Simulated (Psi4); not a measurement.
**Single-point calculation of C2HF2**

The run: single-point calculation of C2HF2, multiplicity 2, SMILES [CH]=C(F)F. Method and program: CAM-B3LYP/def2-SVP, UKS (Psi4 1.11).

The geometry comes from this level: PBE0-D4/def2-TZVP.

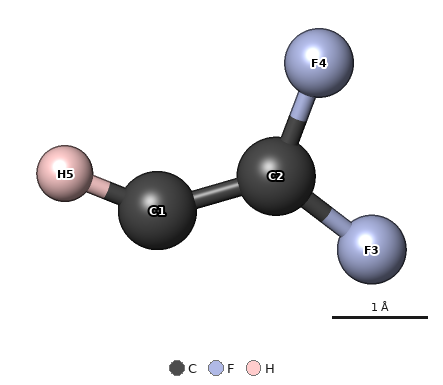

*The structure (ball-and-stick view, seen at a tilt; atoms are numbered from 1 in the order of the input).*

Bond lengths as drawn: C–C 1.30 Å, C–F 1.31 to 1.32 Å and C–H 1.07 Å.

Input (calc.in)
```
memory 1.6 GB

molecule geom {
  0 2
  C     -0.028200     0.912700    -0.014900
  C      0.163600    -0.366100     0.124600
  F      1.043800    -0.911700     0.932500
  F     -0.492600    -1.313200    -0.520300
  H     -0.636600     1.604500    -0.563400
  symmetry c1
}

set basis def2-SVP
set reference uks

energy('cam-b3lyp')
print_variables()
```

Hardware: 1 thread of Intel Xeon @ 2.50GHz (Skylake/Cascade Lake), 160 GiB of memory available, shared host.

Launched with:
```bash
psi4 -n 1 calc.in calc.out
```

The program's output
```
Psi4 1.11 release

   => Loading Basis Set <=

    Name: DEF2-SVP
    Role: ORBITAL
    Keyword: BASIS

         ---------------------------------------------------------
                                   SCF
                              UKS Reference
                        1 Threads,   1525 MiB Core
         ---------------------------------------------------------

  ==> Geometry <==

    Molecular point group: c1
    Full point group: C1

    Geometry (in Angstrom), charge = 0, multiplicity = 2:

       Center              X                  Y                   Z               Mass
    ------------   -----------------  -----------------  -----------------  -----------------
         C           -0.210014227953     1.453823584058    -0.151076229836    12.000000000000
         C           -0.018214227953     0.175023584058    -0.011576229836    12.000000000000
         F            0.861985772047    -0.370576415942     0.796323770164    18.998403162730
         F           -0.674414227953    -0.772076415942    -0.656476229836    18.998403162730
         H           -0.818414227953     2.145623584058    -0.699576229836     1.007825032230

  Running in c1 symmetry.

  Rotational constants: A =      0.38936  B =      0.36664  C =      0.18883 [cm^-1]
  Rotational constants: A =  11672.74899  B =  10991.68320  C =   5660.99154 [MHz]
  Nuclear repulsion =  109.976039922827638

  Charge       = 0
  Multiplicity = 2
  Electrons    = 31
  Nalpha       = 16
  Nbeta        = 15

  ==> Algorithm <==

  SCF Algorithm Type is DF.
  DIIS enabled.
  MOM disabled.
  Fractional occupation disabled.
  Guess Type is SAD.
  Energy threshold   = 1.00e-06
  Density threshold  = 1.00e-06
  Integral threshold = 1.00e-12

  ==> Primary Basis <==

  Basis Set: DEF2-SVP
    Blend: DEF2-SVP
    Number of shells: 27
    Number of basis functions: 61
    Number of Cartesian functions: 65
    Spherical Harmonics?: true
    Max angular momentum: 2

  ==> DFT Potential <==

   => LibXC <=

    Version 7.1.2

   => Composite Functional: CAM-B3LYP <=

    CAM-B3LYP Hyb-GGA Exchange-Correlation Functional

    Deriv               =              1
    GGA                 =           TRUE
    Meta                =          FALSE

    Exchange Hybrid     =           TRUE
    MP2 Hybrid          =          FALSE

   => Exchange Functionals <=

    0.3500         Becke 88 [omega = 0.3300]
    0.4600   Short-range recipe for B88 functional - erf [omega = 0.3300]

   => Exact (HF) Exchange <=

    0.4600            HF,LR [omega = 0.3300]
    0.1900               HF

   => Correlation Functionals <=

    0.1900   Vosko, Wilk & Nusair (VWN5)
    0.8100   Lee, Yang & Parr

   => LibXC Density Thresholds  <==

    XC_HYB_GGA_XC_CAM_B3LYP:  1.00E-14

   => Molecular Quadrature <=

    Radial Scheme          =       TREUTLER
    Pruning Scheme         =           NONE
    Nuclear Scheme         =       TREUTLER

    Blocking Scheme        =         OCTREE
    BS radius alpha        =              1
    Pruning alpha          =              1
    Radial Points          =             75
    Spherical Points       =            302
    Total Points           =         108395
    Total Blocks           =            876
    Max Points             =            256
    Max Functions          =             60
    Weights Tolerance      =       1.00E-15

   => Loading Basis Set <=

    Name: (DEF2-SVP AUX)
    Role: JKFIT
    Keyword: DF_BASIS_SCF

  ==> Integral Setup <==

  DFHelper Memory: AOs need 0.028 GiB; user supplied 0.955 GiB.
  SCF_SUBTYPE=INCORE selected. In-core MEM_DF algorithm will be used.
  Using in-core AOs.

  ==> MemDFJK: Density-Fitted J/K Matrices <==

    J tasked:                   Yes
    K tasked:                   Yes
    wK tasked:                  Yes
    Omega:                3.300E-01
    Memory [MiB]:               977
    Algorithm:                 Core
    Schwarz Cutoff:           1E-12
    Mask sparsity (%):       0.3225
    Fitting Condition:        1E-10

   => Auxiliary Basis Set <=

  Basis Set: (DEF2-SVP AUX)
    Blend: DEF2-UNIVERSAL-JKFIT
    Number of shells: 106
    Number of basis functions: 322
    Number of Cartesian functions: 384
    Spherical Harmonics?: true
    Max angular momentum: 4

  Cached 100.0% of DFT collocation blocks in 0.163 [GiB].

  Minimum eigenvalue in the overlap matrix is 2.6302350224E-03.
  Reciprocal condition number of the overlap matrix is 6.3276119102E-04.
    Using symmetric orthogonalization.

  ==> Pre-Iterations <==

  SCF Guess: Superposition of Atomic Densities via on-the-fly atomic UHF (no occupation information).

   -------------------------
    Irrep   Nso     Nmo
   -------------------------
     A         61      61
   -------------------------
    Total      61      61
   -------------------------

  ==> Iterations <==

                           Total Energy        Delta E     RMS |[F,P]|

   @DF-UKS iter SAD:  -275.63066041383348   -2.75631e+02   0.00000e+00
   @DF-UKS iter   1:  -275.98025534696274   -3.49595e-01   7.11104e-03 DIIS/ADIIS
   @DF-UKS iter   2:  -275.99958416755652   -1.93288e-02   6.44926e-03 DIIS/ADIIS
   @DF-UKS iter   3:  -276.06942444006057   -6.98403e-02   1.08685e-03 DIIS/ADIIS
   @DF-UKS iter   4:  -276.07172236155702   -2.29792e-03   2.37114e-04 DIIS/ADIIS
   @DF-UKS iter   5:  -276.07193078622601   -2.08425e-04   1.04285e-04 DIIS/ADIIS
   @DF-UKS iter   6:  -276.07197822296166   -4.74367e-05   6.52084e-05 DIIS
   @DF-UKS iter   7:  -276.07200808189816   -2.98589e-05   3.35867e-05 DIIS
   @DF-UKS iter   8:  -276.07203126196237   -2.31801e-05   1.37003e-05 DIIS
   @DF-UKS iter   9:  -276.07203548636858   -4.22441e-06   8.15812e-06 DIIS
   @DF-UKS iter  10:  -276.07203573809409   -2.51726e-07   1.98132e-06 DIIS
   @DF-UKS iter  11:  -276.07203576158582   -2.34917e-08   3.89353e-07 DIIS
  Energy and wave function converged.

  ==> Post-Iterations <==

   Electrons on quadrature grid:
      Nalpha   =   15.9999959086 ; deviation = -4.091e-06
      Nbeta    =   14.9999948039 ; deviation = -5.196e-06
      Ntotal   =   30.9999907125 ; deviation = -9.287e-06

   @Spin Contamination Metric:   1.047097103E-02
   @S^2 Expected:                7.500000000E-01
   @S^2 Observed:                7.604709710E-01
   @S   Expected:                5.000000000E-01
   @S   Observed:                5.000000000E-01

    Orbital Energies [Eh]
    ---------------------

    Alpha Occupied:

       1A    -24.806670     2A    -24.805335     3A    -10.441807
       4A    -10.305012     5A     -1.363671     6A     -1.297411
       7A     -0.872167     8A     -0.716347     9A     -0.661490
      10A     -0.612703    11A     -0.607550    12A     -0.527332
      13A     -0.523488    14A     -0.506345    15A     -0.359254
      16A     -0.348203

    Alpha Virtual:

      17A      0.069805    18A      0.128325    19A      0.199365
      20A      0.264868    21A      0.342492    22A      0.460273
      23A      0.494090    24A      0.503208    25A      0.550360
      26A      0.579346    27A      0.598936    28A      0.700594
      29A      0.767137    30A      0.836995    31A      1.160090
      32A      1.191253    33A      1.204194    34A      1.241558
      35A      1.408828    36A      1.417607    37A      1.422951
      38A      1.549425    39A      1.552151    40A      1.691777
      41A      1.699608    42A      1.793552    43A      1.865128
      44A      1.932848    45A      1.988647    46A      2.021159
      47A      2.218982    48A      2.391884    49A      2.461272
      50A      2.644507    51A      3.023607    52A      3.096543
      53A      3.104370    54A      3.117058    55A      3.141178
      56A      3.343034    57A      3.386846    58A      3.419470
      59A      3.731339    60A      3.842397    61A      4.024060

    Beta Occupied:

       1A    -24.805123     2A    -24.804848     3A    -10.443430
       4A    -10.288246     5A     -1.361831     6A     -1.294807
       7A     -0.846949     8A     -0.708435     9A     -0.653627
      10A     -0.609879    11A     -0.596502    12A     -0.524844
      13A     -0.518152    14A     -0.502807    15A     -0.334051

    Beta Virtual:

      16A     -0.066325    17A      0.077855    18A      0.137281
      19A      0.200397    20A      0.280335    21A      0.355532
      22A      0.465838    23A      0.506531    24A      0.535291
      25A      0.556246    26A      0.601867    27A      0.608687
      28A      0.717286    29A      0.776480    30A      0.854143
      31A      1.160930    32A      1.191240    33A      1.208921
      34A      1.244372    35A      1.411794    36A      1.423211
      37A      1.432634    38A      1.578652    39A      1.580229
      40A      1.699147    41A      1.706970    42A      1.823364
      43A      1.871919    44A      1.935380    45A      1.996770
      46A      2.055461    47A      2.238514    48A      2.407368
      49A      2.475955    50A      2.674006    51A      3.036074
      52A      3.096938    53A      3.105679    54A      3.117623
      55A      3.142728    56A      3.354433    57A      3.386999
      58A      3.420281    59A      3.734505    60A      3.845091
      61A      4.029653

    Final Occupation by Irrep:
              A
    DOCC [    15 ]
    SOCC [     1 ]
    NA   [    16 ]
    NB   [    15 ]

  @DF-UKS Final Energy:  -276.07203576158582

   => Energetics <=

    Nuclear Repulsion Energy =            109.9760399228276384
    One-Electron Energy =                -598.8009970629747158
    Two-Electron Energy =                 236.4139695875592224
    DFT Exchange-Correlation Energy =     -23.6610482089979470
    Empirical Dispersion Energy =           0.0000000000000000
    VV10 Nonlocal Energy =                  0.0000000000000000
    Total Energy =                       -276.0720357615858234

  UHF NO Occupations:
  HONO-2 :   14  A 1.9992534
  HONO-1 :   15  A 1.9957755
  HONO-0 :   16  A 1.0000000
  LUNO+0 :   17  A 0.0042245
  LUNO+1 :   18  A 0.0007466
  LUNO+2 :   19  A 0.0001581
  LUNO+3 :   20  A 0.0000948

Computation Completed

Properties will be evaluated at   0.000000,   0.000000,   0.000000 [a0]

Properties computed using the SCF density matrix

 Multipole Moments:

 ------------------------------------------------------------------------------------
     Multipole            Electronic (a.u.)      Nuclear  (a.u.)        Total (a.u.)
 ------------------------------------------------------------------------------------

 L = 1.  Multiply by 2.5417464519 to convert [e a0] to [Debye]
 Dipole X            :          0.7245805           -0.9441848           -0.2196043
 Dipole Y            :         -2.7247750            3.0893831            0.3646081
 Dipole Z            :          0.5933807           -0.7877571           -0.1943765
 Magnitude           :                                                    0.4679180

 ------------------------------------------------------------------------------------

	total time  =          7 seconds =       0.12 minutes

  Variable Map:
  ----------------------------------------------------------------------------
  "CURRENT ENERGY"              =>    -276.072035761586
  "CURRENT REFERENCE ENERGY"    =>    -276.072035761586
  "DD SOLVATION ENERGY"         =>       0.000000000000
  "DFT FUNCTIONAL TOTAL ENERGY" =>    -276.072035761586
  "DFT TOTAL ENERGY"            =>    -276.072035761586
  "DFT VV10 ENERGY"             =>       0.000000000000
  "DFT XC ENERGY"               =>     -23.661048208998
  "GRID ELECTRONS ALPHA"        =>      15.999995908642
  "GRID ELECTRONS BETA"         =>      14.999994803905
  "GRID ELECTRONS TOTAL"        =>      30.999990712548
  "NUCLEAR REPULSION ENERGY"    =>     109.976039922828
  "ONE-ELECTRON ENERGY"         =>    -598.800997062975
  "PCM POLARIZATION ENERGY"     =>       0.000000000000
  "PE ENERGY"                   =>       0.000000000000
  "SCF ITERATION ENERGY"        =>    -276.072035761586
  "SCF ITERATIONS"              =>      11.000000000000
  "SCF TOTAL ENERGY"            =>    -276.072035761586
  "TWO-ELECTRON ENERGY"         =>     236.413969587559
  "XC GRID RADIAL POINTS"       =>      75.000000000000
  "XC GRID SPHERICAL POINTS"    =>     302.000000000000
  "XC GRID TOTAL POINTS"        =>  108395.000000000000

  Array Variable Map:
  ----------------------------------------------------------------------------
  "CURRENT DIPOLE"              =>      -0.219604263524 ... -0.194376456293 1 by 3
  "SCF DIPOLE"                  =>      -0.219604263524 ... -0.194376456293 1 by 3
  "SCF TOTAL ENERGIES"          =>    -275.630660413833 ... -276.072035761586 1 by 12

    Psi4 run time: 0:00:07.06
```

Summary

- outcome: converged
- total energy: −276.072036 hartree
- basis functions: 61
- ⟨S²⟩: 0.760
- dipole moment: 1.19 D
- wall time: 8.7 s
- peak memory: 0.4 GiB
